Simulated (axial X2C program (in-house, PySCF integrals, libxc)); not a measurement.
## Relativistic diatomic calculation for SgP⁺

System: SgP⁺, single determinant with Ω = 3 (not the lowest found).
Method: PBE0, two-component X2C with atomic mean-field Coulomb and Gaunt terms, Sg dyall-cv3z, P dyall-v3z (cores contracted) (axial X2C program (in-house, PySCF integrals, libxc)).

### Input
```
{"zs": [106, 15], "q": 1, "bas": ["dyall-cv3z", "dyall-v3z"], "levels": ["PBE0", "HF", "TPSS"], "cc": true, "r0": 2.3, "thr": -1.0, "nmax": 90, "npts": 10, "nst": 2, "ntry": 6}
```

The line is the task of a batch: nuclear charges, charge, bases, the levels to run, a first guess of the distance and further settings. This report covers PBE0 with spin-orbit coupling. The log is that of the reference distance 2.143 Å.

Hardware: 1 thread of Arm Neoverse V2, 24 GiB of memory available, shared host.

The run was one of a batch that the task file lists, launched with:
```bash
python <driver script> task.json out
```

### Log
```
two-component X2C + atomic mean field  PBE0
basis functions 268  fitting functions 1233  grid points 5081
iter        total energy     max residual
   1     -41006.292411468     2.20e+01
   2     -41008.543166871     2.92e-02
   3     -41008.524580330     4.39e-02
   4     -41008.552645767     1.66e-02
   5     -41008.555985703     9.38e-03
   6     -41008.557920934     7.17e-04
   7     -41008.557936262     4.69e-04
   8     -41008.557943295     2.43e-04
   9     -41008.557948101     1.80e-04
  10     -41008.557958526     1.29e-04
  11     -41008.557965354     7.40e-05
  12     -41008.557967978     5.97e-05
  13     -41008.557969262     1.29e-05
  14     -41008.557969312     6.14e-06
  15     -41008.557969314     1.98e-06
  16     -41008.557969315     5.67e-07
converged
one-electron -56028.48606529  Coulomb 15344.39100332  exact exchange -163.22367412  xc functional -502.84397953  nuclear repulsion 392.62331561  atomic mean-field constant -51.01856932
```

### The points of the curve

| R (Å) | E (hartree) | dipole (D; origin at the first atom, positive when the second is positive) | highest filled (eV) | lowest empty (eV) |
| --- | --- | --- | --- | --- |
| 2.014 | −41008.544189 | 0.36 | −12.18 | −10.59 |
| 2.079 | −41008.554204 | 0.46 | −12.12 | −10.57 |
| 2.143 | −41008.557969 | 0.61 | −12.02 | −10.55 |
| 2.218 | −41008.557374 | 0.88 | −11.84 | −10.46 |
| 2.293 | −41008.553359 | 1.09 | −11.74 | −10.32 |

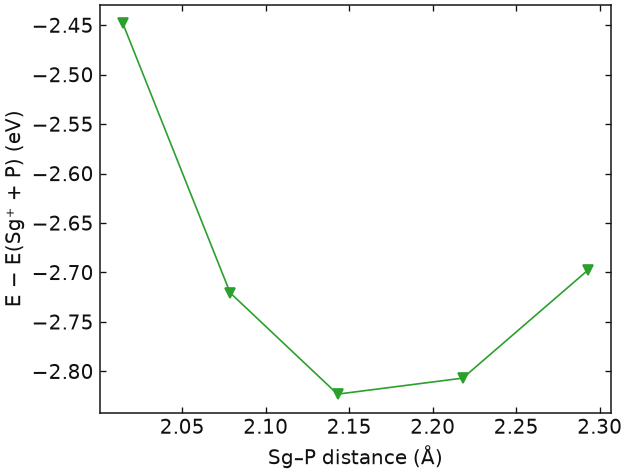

Fig. 1: Energy at 5 bond lengths, for one set of occupations held fixed; the line joins the points. A polynomial of degree 3 through 5 points gives rₑ = 2.168 Å, ωₑ = 473.3 cm⁻¹ and Bₑ = 0.1291 cm⁻¹. The minimum lies 2.83 eV below Sg⁺ + P, each computed as one determinant at the same level.

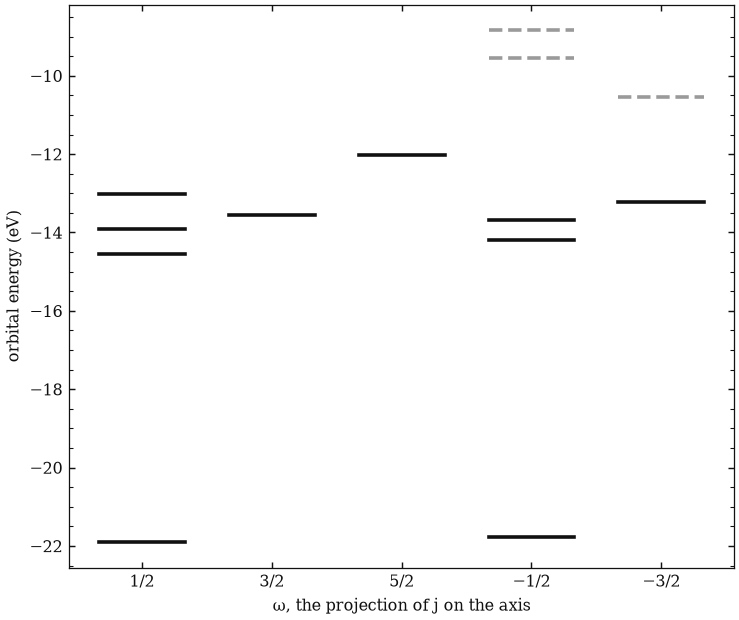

Fig. 2: Orbital energies near the frontier at 2.14 Å, filled (solid) and empty (dashed). The highest filled spinor (5/2; 99 % Sg d) lies at −12.02 eV, the lowest empty one (−3/2; 72 % Sg d, 22 % P p) at −10.55 eV.

### Results in brief

- outcome: converged
- bond length rₑ: 2.168 Å
- ωₑ: 473.3 cm⁻¹
- energy at the minimum: −41008.55829 hartree
- depth below the fragments: 2.83 eV
- wall time: 12 s

### Notes

Caveats: 5 of the 10 points asked for were kept.
